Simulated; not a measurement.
# YCl3 bilayer (AB) in a perpendicular field, part 4 of 4

Wanted: the out-of-plane response of the YCl3 bilayer (AB). A positive field points along +c.

Plane-wave DFT, r2SCAN-D4, built-in PAW.

So far. Step 11 (Relaxing in the field, field -0.1 V/Å): The dipole is -0.197 e·Å, and the gap on the mesh 5.368 eV. Step 12 (Response, atoms relaxed): The induced dipole is that of a conductor 8.70 Å thick.

### 14. A changed input

Another changed input: it repeats the earlier run at 0.1 V/Å with scf.eigensolver.kind to davidson and basis.precision to f64.

The input, input.yaml:

```yaml
crystal:
  lattice:
    - [6.8736903431, 0.0, 0.0]
    - [-3.4368451715, 5.9527904548, 0.0]
    - [0.0, 0.0, 26.9947934641]
  atoms:
    - { symbol: Cl, position: [0.6348824449, 4.31791e-05, 0.333397624] }
    - { symbol: Cl, position: [-4.31791e-05, 0.6348392658, 0.333397624] }
    - { symbol: Cl, position: [0.3651607342, 0.3651175551, 0.333397624] }
    - { symbol: "Y", position: [0.3333333333, 0.6666666667, 0.388250805] }
    - { symbol: "Y", position: [0.6666666667, 0.3333333333, 0.3883434029] }
    - { symbol: Cl, position: [0.3626571801, 5.15324e-05, 0.4428625161] }
    - { symbol: Cl, position: [-5.15324e-05, 0.3626056477, 0.4428625161] }
    - { symbol: Cl, position: [0.6373943523, 0.6373428199, 0.4428625161] }
    - { symbol: Cl, position: [0.3040094866, 0.3332818009, 0.5571374839] }
    - { symbol: Cl, position: [0.6667181991, 0.9707276857, 0.5571374839] }
    - { symbol: Cl, position: [0.0292723143, 0.6959905134, 0.5571374839] }
    - { symbol: "Y", position: [0.0, 0.0, 0.6116565971] }
    - { symbol: "Y", position: [0.3333333333, 0.6666666667, 0.611749195] }
    - { symbol: Cl, position: [0.0317842217, 0.3332901542, 0.666602376] }
    - { symbol: Cl, position: [0.6667098458, 0.6984940675, 0.666602376] }
    - { symbol: Cl, position: [0.3015059325, 0.9682157783, 0.666602376] }
kpoints:
  mp_grid: { grid: [6, 6, 1] }
  band_path:
    path: [[0, 0, 0], [0.5, 0, 0], [0.33333333, 0.33333333, 0], [0, 0, 0]]
    npoints: 16
hamiltonian:
  xc: r2scan
  dispersion: d4
scf:
  occupations: { method: fermi_dirac, width: 0.05 }
  convergence: { dr2_threshold: 1.0e-10 }
  eigensolver: { kind: davidson }
efield:
  axis: 3
  dipole_correction: true
  ramp_position: 0.9526
  ramp_width: 0.0948
  amplitude: 0.1
output:
  write_potential: true
  write_density: true
  volumetric_format: npy
basis:
  precision: f64
```

On the command line:

```console
dft run input.yaml --threads 4 --pin off --max-ram 12288MiB --backend cpu --events-out ev --progress --plain --runs-dir out
```

Numbers of over 12 decimals in the logs are rounded to 6 here.

The log of the run:

```text
[...]
Crystal: 16 atoms, lattice volume = 1104.563 Å³
Basis set: ecut = 500 eV, 28155 PW (Γ), exchange–correlation on 216×216×800 points (64 copies of the dense FFT grid, shifted against one another)
Bands: 80, of which v1, the nominal top of the filled ones, is band 64 counted from 1 (63 counted from 0)
Symmetry: 3 space group operations
k-points: 8 of 36 (time reversal used)
[...]
SCF iter   1: F=—  HF=-28483.895411 eV  |F-HF|=—  |Δ(HF+E_count)|=         —  Δρ=3.16e-3  dr2=1.45e-1  dr2_τ=8.81e-2  ethr=1.77e-3  p=-0.000 e·Å  D=-9.00e-12 V/Å  ΔV_dip=0.00 eV  dr2_dipole=2.36e-2  V_vac-E_F(+/−)=6.98/4.60 eV  ⟨swp⟩=9.8  Hψ=2730  notcnv=0
[...]
SCF iter  10: F=-28484.004184 eV  HF=-28484.004184 eV  |F-HF|=3.53e-10  |Δ(HF+E_count)|=   1.67e-9  Δρ=6.57e-8  dr2=3.75e-11  dr2_τ=5.35e-12  ethr=1.96e-12 (applied; sched 1.00e-12)  p=0.168 e·Å  D=2.75e-2 V/Å  ΔV_dip=-0.74 eV  dr2_dipole=5.77e-14  V_vac-E_F(+/−)=6.72/5.09 eV  ⟨swp⟩=9.5  Hψ=1451  notcnv=0
the search or the solves at the SCF's close seem to have found levels that the self-consistency loop had missed (the run counts 1). By its estimate they hold under 1e-12 electrons; where the run keeps them, the occupations were computed again with them
SCF 1 converged in 10 iterations: F = -28484.004184 eV  dr2 = 3.75e-11
[...]
SCF converged after 10 iterations
Free energy (F): -28484.004184 eV
[...]
Internal energy: -28484.004184 eV  (E = F + TS)
E sigma→0 (E₀):  -28484.004184 eV
Fermi energy:    -1.796792 eV
Dipole field:    D = 0.027482 V/Å  (p = 0.167754 e·Å, saw-weighted, corrected)
Work function:   not extracted (applied field tilts the vacuum); planar V_es + V_field profile in the machine report
[...]
--- Band table (eV; the first three rows and the last of 8) ---
  k-point 0: bands = [... 60 lower, -4.5908, -4.5786, -4.5390, -4.5390, 1.3321, 1.4097, 1.4097, 1.4647, ... 12 higher]
  k-point 1: bands = [... 60 lower, -4.6354, -4.6058, -4.5580, -4.4914, 1.1737, 1.2133, 1.3703, 1.4092, ... 12 higher]
  k-point 2: bands = [... 60 lower, -4.6455, -4.6158, -4.5313, -4.4784, 0.9363, 1.0710, 1.1744, 1.3072, ... 12 higher]
  k-point 7: bands = [... 60 lower, -4.7493, -4.5979, -4.5430, -4.5408, 0.8528, 0.8614, 1.0961, 1.0967, ... 12 higher]
```

It took 6.6 min on 4 threads of Arm Neoverse N1, shared host; peak memory 6 GiB.

Numbers from this step:

```yaml
gap_on_the_k_mesh: 5.307 eV
dipole_along_the_normal: 0.1678 e·Å
gap_along_the_path: 5.305 eV
smallest_direct_gap_along_the_path: 5.326 eV
gap_the_smaller_of_path_and_mesh: 5.305 eV
```

Electronic bands along the path, in eV, zero at the Fermi level of the run, which the smearing sets inside the gap:

| point | band 61 | band 62 | band 63 | band 64 | band 65 | band 66 | band 67 | band 68 |
| --- | --- | --- | --- | --- | --- | --- | --- | --- |
| Γ | -2.79 | -2.78 | -2.74 | -2.74 | 3.13 | 3.21 | 3.21 | 3.26 |
| M | -2.83 | -2.81 | -2.70 | -2.70 | 2.63 | 2.81 | 2.87 | 3.06 |
| K | -2.95 | -2.80 | -2.75 | -2.74 | 2.65 | 2.66 | 2.89 | 2.89 |
| Γ | -2.79 | -2.78 | -2.74 | -2.74 | 3.13 | 3.21 | 3.21 | 3.26 |

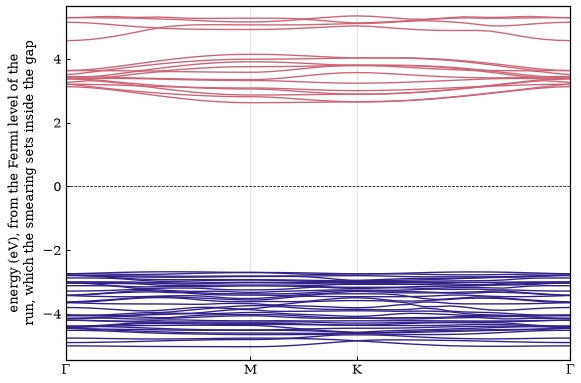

Electronic bands along the path; lines of filled and empty bands in two colours.

| quantity | this run | earlier run | difference |
| --- | --- | --- | --- |
| dipole along the normal (e·Å) | 0.1678 | 0.1678 | -6.8e-7 |
| gap along the path (eV) | 5.305 | 5.305 | 3.0e-6 |
| smallest direct gap along the path (eV) | 5.326 | 5.326 | 3.0e-6 |
| gap on the k-mesh (eV) | 5.307 | 5.307 | 2.4e-6 |

Nothing in the table moves by 0.01 in its unit (for the dipole 0.5 % and 5e-5 e·Å). The run took 10 SCF cycles against 11.

On this path the gap is indirect, 5.31 eV, with the valence top between Γ and M and the conduction bottom at M. The least direct gap is 5.33 eV.

### 15. Results

| Quantity | Value |
| --- | --- |
| gap without field | 5.47 eV |
| ionisation energy, upper face | 8.68 eV |
| electron affinity, upper face | 3.21 eV |
| equivalent conductor thickness, atoms held | 7.42 Å |
| equivalent conductor thickness, atoms relaxed | 8.70 Å |

The induced dipole equals that of a perfect conductor 7.42 Å thick, while the outer atoms lie 8.99 Å apart; an out-of-plane ε follows only once a thickness t is chosen, by 1 − 1/ε = 7.42 Å / t. The gap goes from 5.47 eV to 4.70 eV at 0.35 V/Å. In a field the lowest empty level of a wide-gap layer can be a state in the vacuum, whose place depends on the cell. Letting the atoms follow the field adds 1.29 Å to the equivalent conductor thickness: the ionic part of the response. With the field reversed the gap is 5.08 eV at -0.2 V/Å. Semilocal functionals give gaps that are too small, and excitons are not included. Spin-orbit coupling is left out.

[Logs are printed without paths, hosts, clocks, repeated set-up lines and the standing remarks that a program may print on its own settings, such as how far it seeks lower states.]

[Hosts, paths, dates, database ids (printed as entryN), source tags and the programs' standing remarks are cut or masked in the printed files.]

[Maps of the electrostatic potential energy from the program leave out the sawtooth potential of an applied field or a dipole correction, so their vacuum need not be flat; planar profiles and work functions include it.]
